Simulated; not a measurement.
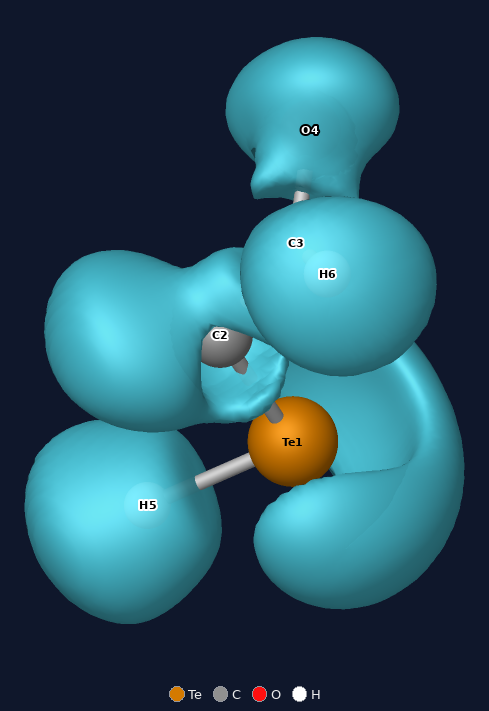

The picture shows: C$_{2}$H$_{2}$OTe. Isosurface of the ELF at 0.75 (cyan), seen at an oblique angle. Only the valence region is drawn (cores and ρ < 0.01 e/Å³ removed).

Core potentials replace the inner electrons of Te.

The calculation used an electronic-structure code, RKS PBE-D4/def2-SVP.

Input

```
crystal:
  periodic: [false, false, false]
  atoms:
    - { symbol: Te, position_ang: [-1.3851, -0.2802, -1.547] }
    - { symbol: C, position_ang: [-0.3308, -0.0337, 0.2297] }
    - { symbol: C, position_ang: [-0.22239, 0.57876, 1.39827] }
    - { symbol: O, position_ang: [0.68456, -0.33589, 1.12663] }
    - { symbol: H, position_ang: [-0.4892, 1.0186, -2.3075] }
    - { symbol: H, position_ang: [-0.61, 1.27851, 2.15713] }
basis:
  gaussian: { orbitals: def2-SVP }
hamiltonian:
  xc: pbe
  dispersion: d4
relax:
  f_tol: 0.015
  max_steps: 40
output:
  orbitals: {}
```

Command:

```sh
dft run input.yaml --threads 1 --pin off --max-ram 2048MiB --backend cpu --events-out ev --progress --plain --runs-dir out
```

The fields are those of the relaxed geometry.

> What do the ELF domains correspond to?

The ELF exceeds this value in two regions around hydrogen nuclei, one region on C in which the atom's valence shell and bonds are merged, one region on O in which the atom's valence shell and bonds are merged and one region wrapped around Te (its valence shell).

Values along some short contacts:
C–O (1.24 Å): the ELF peaks at about 0.85 between the atoms (a shared but strongly polarised pair). C–C (1.43 Å): the ELF peaks at about 0.95 between the atoms (a covalent bond).

The PBE-D4/def2-SVP relaxation behind this (6 atoms in its input) took 37 s of wall time on one thread of Arm Neoverse V1, with a peak memory of 0.12 GiB. The host was shared, so the time is rough. The program was a development build.
